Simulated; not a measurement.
# Gaps and forces of random alloy of the zinc-blende GaP-GaAs line, x = 0.5 (64 atoms) up the ladder of functionals, part 3 of 3

What does exact exchange change in random alloy of the zinc-blende GaP-GaAs line, x = 0.5 (64 atoms)?

Kohn-Sham DFT, PBE, PAW (set soft_2), plane waves.

The cell: 32 Ga, 16 As and 16 P. The host structure and its lattice constant were typed by rule, without a check against the phase diagram. Sampling is at Γ alone, for a cell whose shortest periodic width is 11 Å.

So far. Step 5 (Functional LDA): Forces differ from the reference by 33 meV/Å r.m.s., 9.6 % of their size; the pressure by -4.9 GPa and the gap by -0.23 eV. Step 6 (Functional PBE0): Forces differ from the reference by 14 meV/Å r.m.s., 4.0 % of their size; the pressure by -2.2 GPa and the gap by +1.6 eV. It took 7.8 min and 25 cycles; the reference's time can't be set against it, since the two runs asked for unlike analyses.

## Step 7: Functional PBEsol

PBEsol restores the gradient expansion of exchange for slowly varying densities and usually gives shorter bonds in solids than PBE.

This step: Kohn-Sham DFT, PBEsol, PAW (set soft_2), plane waves.

Contents of input.yaml:

```yaml
crystal:
  lattice:
    - [11.26, 0.0, 0.0]
    - [0.0, 11.26, 0.0]
    - [0.0, 0.0, 11.26]
  atoms:
    [... the 64 atom lines of step 2 ...]
kpoints:
  mp_grid: { grid: [1, 1, 1] }
hamiltonian:
  xc: pbesol
scf:
  occupations: { method: fixed }
output:
  forces: true
  stress: true
  populations: true
  dos:
    method: { smearing: { sigma: 0.08 } }
    de: 0.1
    projected: { site_lists: { As: [As], Ga: [Ga], P: [P] } }
  eigenvalues: true
```

Launch:

```
dft run input.yaml --threads 4 --pin off --max-ram 8192MiB --backend cpu --events-out ev --progress --plain --runs-dir out
```

Numbers of over 12 decimals in the logs are rounded to 6 here.

Output:

```text
[...]
Crystal: 64 atoms, lattice volume = 1427.628 Å³
Basis set: ecut = 420 eV, 28017 PW (Γ), exchange–correlation on 160×160×160 points (8 copies of the dense FFT grid, shifted against one another)
Bands: 442, of which v1, the nominal top of the filled ones, is band 368 counted from 1 (367 counted from 0)
Symmetry: 1 space group operations
[...]
k-points: 1
[...]
SCF iter   1: F=—  HF=-208646.941022 eV  |F-HF|=—  |Δ(HF+E_count)|=         —  Δρ=1.69e-3  dr2=7.59e-2  ethr=1.77e-3  ⟨swp⟩=5.0  Hψ=1374  notcnv=0  defer=69
[...]
SCF iter   7: F=—  HF=-208646.860681 eV  |F-HF|=—  |Δ(HF+E_count)|=   5.71e-6  Δρ=5.22e-6  dr2=3.86e-7  ethr=3.73e-10  ⟨swp⟩=2.0  Hψ=741  notcnv=0  defer=72
SCF iter   8: F=-208646.860681 eV  HF=-208646.860681 eV  |F-HF|=5.46e-8  |Δ(HF+E_count)|=   3.24e-7  Δρ=1.54e-6  dr2=2.51e-8  ethr=1.36e-11  ⟨swp⟩=17.0  Hψ=3383  notcnv=0
SCF 1 converged in 8 iterations: F = -208646.860681 eV  dr2 = 2.51e-8
[...]
SCF converged after 8 iterations
Free energy (F): -208646.860681 eV
[...]
Internal energy: -208646.860681 eV  (E = F + TS)
E sigma→0 (E₀):  -208646.860681 eV
Fermi energy:    7.111955 eV
[...]
Σ components = -208646.860681   (vs F -208646.860681, Δ=0.00e0)
--- Forces (eV/Å), atoms counted from 1 ---
  atom   1  Ga    -0.53463691     0.18454799    -0.07056044
  atom   2  As     0.47634078    -0.17407558     0.41656746
  atom   3  Ga    -0.06328964     0.64129481     0.04476328
  atom   4  P      0.07038058    -0.09755965     0.42394275
[...]
atom  64  As     0.00420620    -0.13348535    -0.02160263
  max |Σ_I F_I| component: 3.92e-6 eV/Å
--- Stress (GPa, compression-positive) ---
       -2.681516       0.112742      -0.164421
        0.112742      -2.667907       0.136866
       -0.164421       0.136866      -2.657524
  P = ⅓ Tr σ = -2.6690 GPa (-26.690 kbar)
--- Band table (eV) ---
[...]
--- Löwdin populations: 64 sites ---
  site symbol       q [e]
     0     Ga     12.9355
     1     As     15.0205
     2     Ga     12.9346
[...]
63     As     15.0255
  spilling = 0.001790 (of n_electrons = 736.000000)
```

Run time: 23 s. Hardware: 4 threads of Arm Neoverse V2, shared host; peak memory 2 GiB.

Forces differ from the reference by 18 meV/Å r.m.s., 5.2 % of their size; the pressure by -2.9 GPa and the gap by -0.078 eV.

## Step 8: What each setting buys

Differences are against the plane-wave reference (Kohn-Sham DFT, PBE, PAW (set soft_2), plane waves), whose r.m.s. force component is 0.344 eV/Å. Times are for 4 threads of Arm Neoverse V2, shared host. The reference's time includes grids, which some other runs skip.

| run | Δ force, r.m.s. (meV/Å) | share of r.m.s. force (%) | Δ pressure (GPa) | Δ gap (eV) | cycles | time | host memory (GiB) |
| --- | --- | --- | --- | --- | --- | --- | --- |
| reference | - | - | - | - | 9 | 28 s | 2.0 |
| functional HSE06 | 12.8 | 3.72 | -2.01 | 0.960 | 24 | 7.6 min | 4.8 |
| functional r2SCAN (500 eV) | 13.4 | 3.89 | -2.58 | 0.498 | 9 | 58 s | 4.4 |
| functional LDA | 33.0 | 9.58 | -4.88 | -0.231 | 8 | 24 s | 1.9 |
| functional PBE0 | 13.8 | 4.01 | -2.25 | 1.63 | 25 | 7.8 min | 4.8 |
| functional PBEsol | 17.9 | 5.18 | -2.87 | -0.0779 | 8 | 23 s | 2.0 |

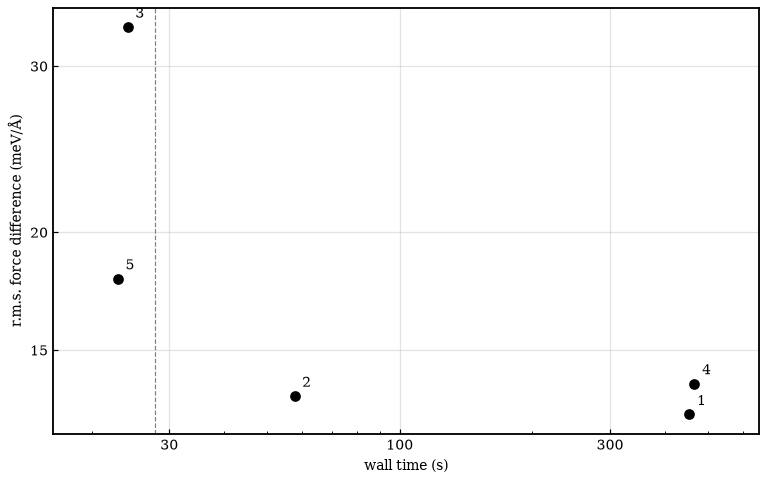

Force difference from the reference against wall time; the dashed line marks the reference's time. Points: 1 functional HSE06; 2 functional r2SCAN (500 eV); 3 functional LDA; 4 functional PBE0; 5 functional PBEsol.

## Step 9: The reference in detail

With the settings judged, the reference run is read for its physics.

Length of the force by element:

| element | coordination | atoms | mean length of the force (eV/Å) | spread | least | most |
| --- | --- | --- | --- | --- | --- | --- |
| As | all | 16 | 0.456 | 0.203 | 0.138 | 1.02 |
| Ga | all | 32 | 0.677 | 0.223 | 0.288 | 1.42 |
| P | all | 16 | 0.366 | 0.158 | 0.156 | 0.736 |

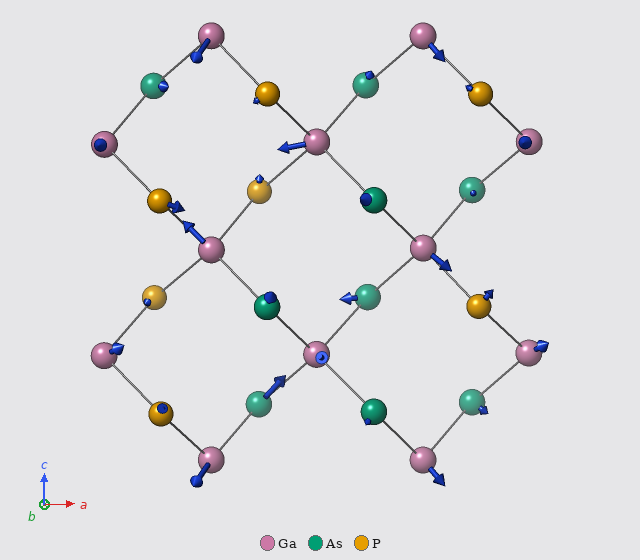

Forces as arrows; the longest in the cell is 1.42 eV/Å. Drawn is a slice 5 Å thick, seen along the normal of the ac plane.

Löwdin charges by element (they lack the spilled electrons, 0.021 e an atom on average):

| element | coordination | atoms | mean charge (e) | spread | least | most |
| --- | --- | --- | --- | --- | --- | --- |
| As | all | 16 | -0.0321 | 0.0043 | -0.0408 | -0.0241 |
| Ga | all | 32 | 0.0826 | 0.0035 | 0.076 | 0.0902 |
| P | all | 16 | -0.0472 | 0.0034 | -0.0529 | -0.041 |

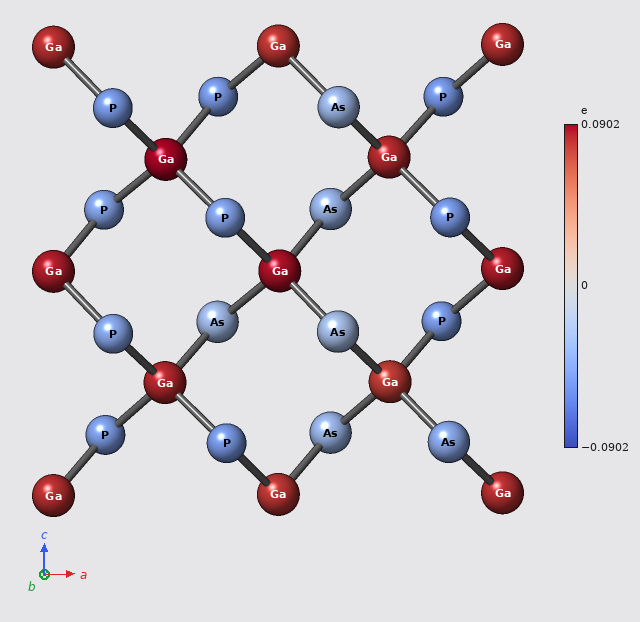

Atoms coloured by Löwdin charge. Drawn is a slice 5 Å thick, seen along the normal of the ac plane.

Density of states as counts of states in windows of 1 eV (from the Fermi level), total and the larger projections:

| from (eV) | to (eV) | total | Ga p | P p | As p | Ga s | P s | As s |
| --- | --- | --- | --- | --- | --- | --- | --- | --- |
| -14 | -13 | 0.0 | 0.0 | 0.0 | 0.0 | 0.0 | 0.0 | 0.0 |
| -13 | -12 | 2.0 | 0.0 | 0.0 | 0.0 | 0.8 | 0.3 | 0.8 |
| -12 | -11 | 14.1 | 2.9 | 0.2 | 0.3 | 2.9 | 1.4 | 5.9 |
| -11 | -10 | 30.4 | 6.6 | 0.4 | 0.5 | 4.8 | 8.0 | 9.1 |
| -10 | -9 | 17.4 | 4.8 | 0.0 | 0.0 | 0.3 | 8.2 | 3.4 |
| -9 | -7 | 0.0 | 0.0 | 0.0 | 0.0 | 0.0 | 0.0 | 0.0 |
| -7 | -6 | 26.0 | 1.6 | 5.2 | 6.1 | 12.6 | 0.1 | 0.1 |
| -6 | -5 | 24.0 | 2.4 | 4.9 | 5.0 | 8.6 | 1.6 | 1.4 |
| -5 | -4 | 0.4 | 0.0 | 0.1 | 0.1 | 0.1 | 0.0 | 0.0 |
| -4 | -3 | 59.6 | 18.0 | 16.9 | 16.5 | 4.9 | 1.4 | 1.2 |
| -3 | -2 | 12.0 | 4.1 | 4.2 | 3.7 | 0.0 | 0.0 | 0.0 |
| -2 | -1 | 60.9 | 16.4 | 23.0 | 20.7 | 0.0 | 0.0 | 0.0 |
| -1 | 0 | 6.1 | 1.1 | 2.2 | 2.7 | 0.0 | 0.0 | 0.0 |
| 0 | 1 | 5.0 | 0.3 | 1.3 | 1.4 | 1.1 | 0.4 | 0.4 |
| 1 | 2 | 21.3 | 6.2 | 2.0 | 1.8 | 5.3 | 1.9 | 1.7 |
| 2 | 3 | 34.6 | 12.5 | 4.5 | 4.0 | 8.1 | 1.6 | 1.4 |
| 3 | 4 | 18.2 | 8.3 | 1.9 | 1.7 | 1.6 | 1.2 | 1.1 |
| 4 | 5 | 40.0 | 15.0 | 7.5 | 6.4 | 4.4 | 0.0 | 0.0 |

The curve was stored every 0.10 eV, coarse against its broadening of 0.08 eV, so these counts are rough.

With fixed occupations the program's Fermi level is the highest filled level.

Between -26 and -14 eV lie 320 more states.

The stored curve holds about 576 of the 736 electrons; the rest, give or take the few that broadening carries across the Fermi level, lie in deeper levels below its range.

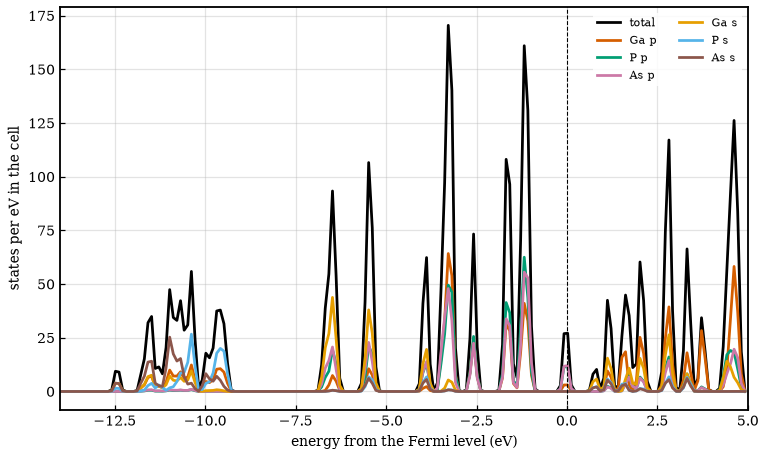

Total and projected density of states, with the broadening of the input.

The levels nearest the highest filled one (over half full), pooled over k-points and spins:

| level less the highest filled one (eV) | occupation |
| --- | --- |
| -1.07 | 2 |
| -1.06 | 2 |
| -1.04 | 2 |
| -0.049 | 2 |
| -0.0416 | 2 |
| 0 | 2 |
| 0.779 | 0 |
| 1.13 | 0 |
| 1.14 | 0 |
| 1.16 | 0 |
| 1.18 | 0 |
| 1.55 | 0 |

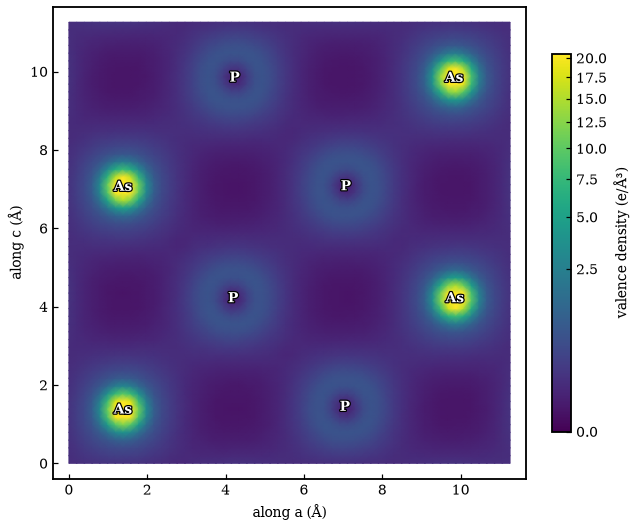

Valence density in the ac plane at fractional y = 0.122, with atoms of As and P within 0.2 Å of it. It is the smooth field of the valence electrons, not physical close to the nuclei. The colour scale is stretched toward low values.

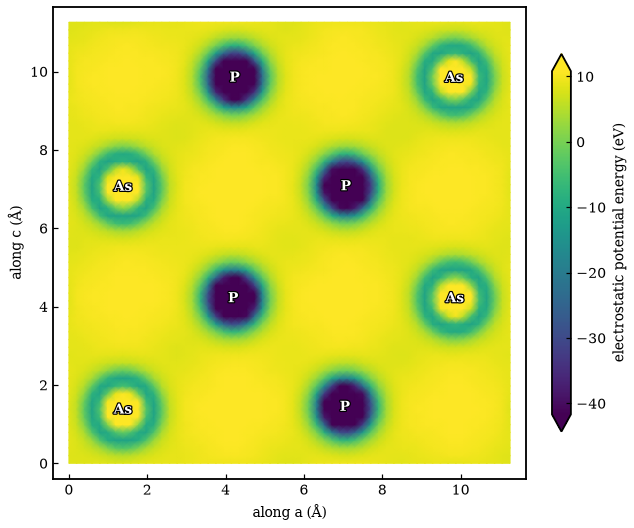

Electrostatic potential energy in the ac plane at fractional y = 0.122, with atoms of As and P within 0.2 Å of it. With pseudopotentials it is smooth inside the atoms' cores, unlike the true potential.

Mean Löwdin charges: As -0.03, Ga +0.08, P -0.05 e. Charges this small depend on the projection, at times even in sign.

## Step 10: Structure statistics

These statistics describe the geometry on which the runs were made.

Density 4.57 g/cm³, 22.31 Å³ an atom.

Pair distribution functions g(r), in bins of 0.2 Å:

| r (Å) | total | Ga-Ga | Ga-As | Ga-P | As-As | As-P | P-P |
| --- | --- | --- | --- | --- | --- | --- | --- |
| 2.30 | 0.35 | 0.00 | 0.80 | 0.59 | 0.00 | 0.00 | 0.00 |
| 2.50 | 5.64 | 0.00 | 11.17 | 11.35 | 0.00 | 0.00 | 0.00 |
| 2.70 | 0.00 | 0.00 | 0.00 | 0.00 | 0.00 | 0.00 | 0.00 |
| 2.90 | 0.00 | 0.00 | 0.00 | 0.00 | 0.00 | 0.00 | 0.00 |
| 3.10 | 0.00 | 0.00 | 0.00 | 0.00 | 0.00 | 0.00 | 0.00 |
| 3.30 | 0.00 | 0.00 | 0.00 | 0.00 | 0.00 | 0.00 | 0.00 |
| 3.50 | 0.00 | 0.00 | 0.00 | 0.00 | 0.00 | 0.00 | 0.00 |
| 3.70 | 0.00 | 0.00 | 0.00 | 0.00 | 0.00 | 0.00 | 0.00 |
| 3.90 | 5.20 | 10.60 | 0.00 | 0.00 | 11.55 | 9.90 | 9.90 |
| 4.10 | 1.50 | 2.88 | 0.00 | 0.00 | 2.19 | 3.29 | 3.83 |
| 4.30 | 0.00 | 0.00 | 0.00 | 0.00 | 0.00 | 0.00 | 0.00 |
| 4.50 | 0.00 | 0.00 | 0.00 | 0.00 | 0.00 | 0.00 | 0.00 |
| 4.70 | 4.89 | 0.00 | 9.79 | 9.74 | 0.00 | 0.00 | 0.00 |
| 4.90 | 0.00 | 0.00 | 0.00 | 0.00 | 0.00 | 0.00 | 0.00 |
| 5.10 | 0.00 | 0.00 | 0.00 | 0.00 | 0.00 | 0.00 | 0.00 |
| 5.30 | 0.00 | 0.00 | 0.00 | 0.00 | 0.00 | 0.00 | 0.00 |
| 5.50 | 0.20 | 0.39 | 0.00 | 0.00 | 0.14 | 0.57 | 0.29 |
| 5.70 | 1.48 | 2.96 | 0.00 | 0.00 | 2.94 | 3.07 | 2.79 |
| 5.90 | 0.00 | 0.00 | 0.00 | 0.00 | 0.00 | 0.00 | 0.00 |
| 6.10 | 2.81 | 0.00 | 5.56 | 5.64 | 0.00 | 0.00 | 0.00 |
| 6.30 | 0.02 | 0.00 | 0.09 | 0.00 | 0.00 | 0.00 | 0.00 |
| 6.50 | 0.00 | 0.00 | 0.00 | 0.00 | 0.00 | 0.00 | 0.00 |
| 6.70 | 0.00 | 0.00 | 0.00 | 0.00 | 0.00 | 0.00 | 0.00 |
| 6.90 | 4.48 | 8.96 | 0.00 | 0.00 | 8.59 | 9.32 | 8.59 |
| 7.10 | 0.00 | 0.00 | 0.00 | 0.00 | 0.00 | 0.00 | 0.00 |
| 7.30 | 2.66 | 0.00 | 5.30 | 5.31 | 0.00 | 0.00 | 0.00 |
| 7.50 | 0.00 | 0.00 | 0.00 | 0.00 | 0.00 | 0.00 | 0.00 |
| 7.70 | 0.00 | 0.00 | 0.00 | 0.00 | 0.00 | 0.00 | 0.00 |

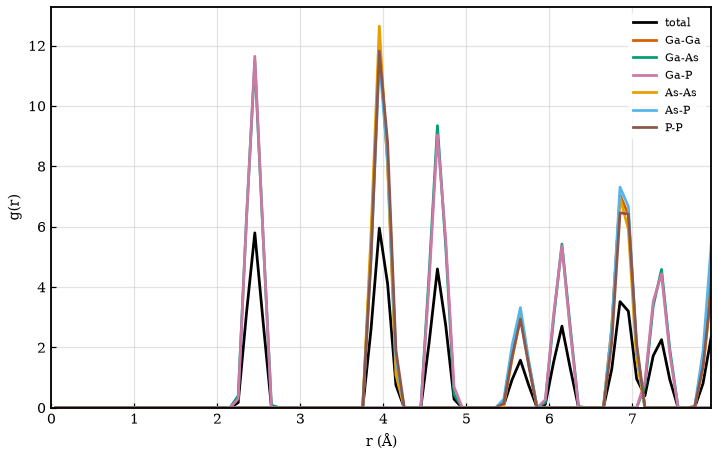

Pair distribution functions, lightly smoothed.

Bonds by pair of elements; cutoffs follow the first minimum of g(r), held within bounds set by covalent radii, and pairs that aren't listed don't count as bonded:

| pair A-B | cutoff (Å) | bonds | mean length (Å) | spread (Å) | shortest (Å) | B about A | A about B |
| --- | --- | --- | --- | --- | --- | --- | --- |
| Ga-As | 2.88 | 64 | 2.44 | 0.029 | 2.34 | 2 | 4 |
| Ga-P | 2.88 | 64 | 2.44 | 0.025 | 2.37 | 2 | 4 |

How many atoms have how many bonded neighbours:

| element | mean | 4 |
| --- | --- | --- |
| As | 4 | 16 |
| Ga | 4 | 32 |
| P | 4 | 16 |

Rings of the network by King's shortest-path rule, up to 12 atoms, one path for each pair of neighbours; H, halogens, alkali and alkaline-earth atoms are left out, and the last column divides by all other atoms, bonded or not:

| ring size (atoms) | rings | per network atom |
| --- | --- | --- |
| 6 | 126 | 1.97 |

First main peaks of g(r), for some of the pairs, lie near 3.98 Å (Ga-Ga), 2.44 Å (Ga-As), 2.44 Å (Ga-P), 3.98 Å (As-As), 3.98 Å (As-P) and 3.98 Å (P-P). With the cutoffs above, all As atoms have 4, all Ga atoms have 4 and all P atoms have 4 bonded neighbours. All rings counted have 6 atoms.

Local excerpt of 8 atoms (numbers count through the whole input) about Ga23, which bears the longest force; x, y, z are measured from there.

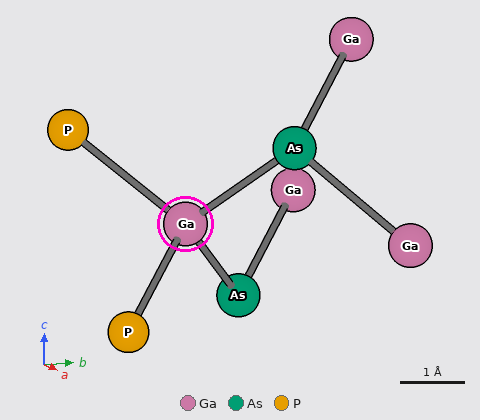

The atoms of the table, within 3.9 Å (arrows a, b, c point along x, y, z); some may hide others; the central atom is ringed.

| atom | x | y | z | distance (Å) | bonds | Löwdin charge (e) | Fx | Fy | Fz (eV/Å) |
| --- | --- | --- | --- | --- | --- | --- | --- | --- | --- |
| Ga23 | 0.00 | 0.00 | 0.00 | 0.00 | 4 | 0.08 | -0.51 | -1.21 | -0.52 |
| As24 | 1.36 | 1.35 | 1.35 | 2.34 | 4 | -0.03 | 0.64 | 0.52 | 0.60 |
| P30 | 1.39 | -1.44 | -1.43 | 2.46 | 4 | -0.05 | -0.17 | 0.00 | -0.11 |
| P18 | -1.44 | -1.46 | 1.36 | 2.46 | 4 | -0.05 | 0.07 | 0.37 | 0.10 |
| As28 | -1.43 | 1.38 | -1.44 | 2.46 | 4 | -0.03 | 0.23 | -0.36 | 0.02 |
| Ga5 | -0.03 | 2.78 | 2.79 | 3.94 | 4 | 0.08 | -0.13 | 0.15 | 0.25 |
| Ga33 | 2.79 | 2.79 | -0.06 | 3.94 | 4 | 0.08 | -0.06 | 0.67 | 0.22 |
| Ga1 | -2.81 | 2.77 | -0.05 | 3.94 | 4 | 0.08 | -0.55 | 0.19 | -0.07 |

The column of bonds counts only the pairs Ga-As within 2.88 Å, Ga-P within 2.88 Å; other neighbours, such as metal atoms beside each other in a compound, aren't counted, and periodic images can show an atom twice.

## Step 11: Outcome

```yaml
free_energy_per_atom: -3294.7449 eV/atom
density: 4.566 g/cm³
pressure: 0.1994 GPa
r_m_s_force_component: 0.3445 eV/Å
spacing_of_highest_filled_and_lowest_empty_level: 0.7787 eV
wall_time_of_the_6_dft_runs: 18 min
```

What this shows: In order of size, the gap is 0.548 eV (LDA), 0.701 eV (PBEsol), 0.779 eV (PBE), 1.28 eV (r2SCAN), 1.74 eV (HSE06) and 2.41 eV (PBE0). Among the changes of functional, dispersion, potentials or spin set against this reference, functional LDA moves the forces most, by 33 meV/Å r.m.s. (9.6 %). The gap changes by +0.96 eV with HSE06.

Between filled and empty levels lie 0.779 eV at Γ alone; the mesh holds the band edges only if they fold onto it, so the gap at this level can be narrower or closed, while semilocal functionals tend to narrow gaps against experiment. With the cutoffs above, all As atoms have 4, all Ga atoms have 4 and all P atoms have 4 bonded neighbours.

What to keep in mind: The geometry was built by rule, was displaced at random and isn't relaxed at this level: its force components are 0.34 eV/Å r.m.s.

[Logs are printed without paths, hosts, clocks, repeated set-up lines and the standing remarks that a program may print on its own settings, such as how far it seeks lower states.]

[Hosts, paths, dates, database ids (printed as entryN), source tags and the programs' standing remarks are cut or masked in the printed files.]
